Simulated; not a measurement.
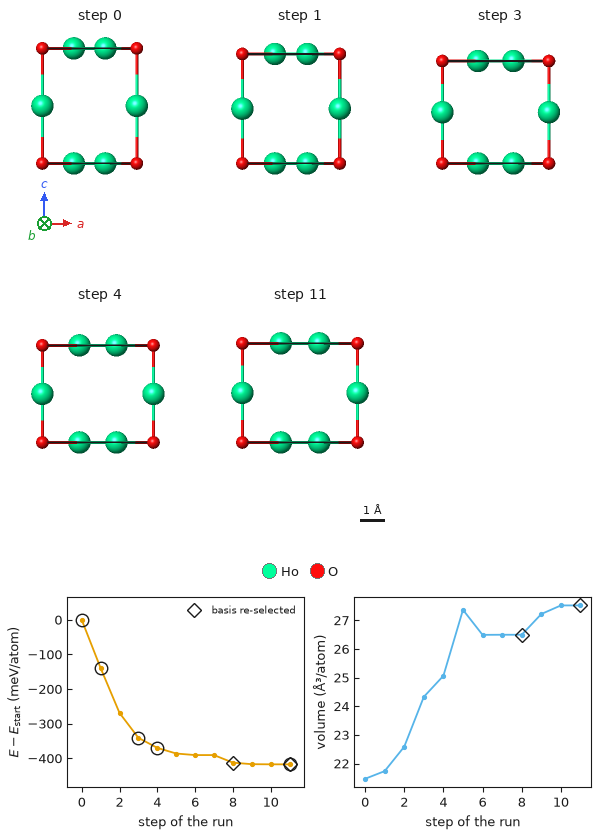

Frames of a relaxation of solid Ho3O (a generated structure, set up in P6/mmm), marked on the history of the run. A ball-and-stick model of the cell of the calculation, seen along the b axis.

Method: DFT PBE, scalar-relativistic, plane waves, PAW; 4f electrons in the core of a trivalent norm-conserving potential. (plane-wave cutoff 690 eV; k-point mesh 12 × 12 × 10; occupations gaussian; smearing width 0.1 eV; no spin polarisation; cell and atoms relaxed; force threshold 0.01 eV/Å; at most 80 steps)

> Describe the path.

The atoms keep their places relative to the cell (all moves are under 0.005 Å). The volume changes by +28.2 %, with a = b 4.546 → 5.547 Å (+22.0 %), c 4.798 → 4.131 Å (−13.9 %). Near-neighbour distances that change, for instance: Ho–O 2.625 → 3.203 Å, Ho–Ho 2.625 → 3.203 Å, Ho–O 2.399 → 2.066 Å, Ho–Ho 3.556 → 3.811 Å. The space group stays P6/mmm (No. 191). Over 9 accepted moves (11 points after the start) the energy falls by 417 meV per atom. All forces vanish by symmetry, so only the cell relaxes. The pressure goes from 1.85 to 0.02 GPa. The SCF was repeated twice at an unchanged geometry on a basis and grid sized afresh for the cell, which shifted the energy by 21.9 meV per atom at most. From step 0 to 1: volume +1.2 %, energy −139 meV per atom. From step 1 to 3: volume +11.9 %, energy −202 meV per atom. From step 3 to 4: volume +3.0 %, energy −28.9 meV per atom. From step 4 to 11: volume +9.8 %, energy −47.6 meV per atom.

```csv
step,"E − E(0), meV/atom","pressure, GPa","volume, Å³/atom",note
0,0.00,1.85,21.468,
1,-139.15,2.42,21.736,
2,-268.69,3.47,22.588,
3,-340.69,1.38,24.330,
4,-369.60,4.37,25.065,
5,-385.94,-1.72,27.369,
6,-390.40,-0.04,26.495,
7,-390.41,0.00,26.499,
8,-412.30,1.02,26.499,"same geometry, new basis"
9,-416.70,0.29,27.222,
10,-417.12,0.02,27.523,
11,-417.20,0.02,27.523,"same geometry, new basis"
```

Time and hardware: the PBE cell relaxation behind this (4 atoms in its input) took 14 min on one thread of Intel Xeon at 2.5 GHz (Skylake/Cascade Lake), with a peak memory of 0.76 GiB. The command was `dft run input.yaml --threads 1 --pin off --max-ram 2560MiB --backend cpu --events-out ev --progress --plain --runs-dir out`. The host was shared, so the time is rough. The program was a development build.
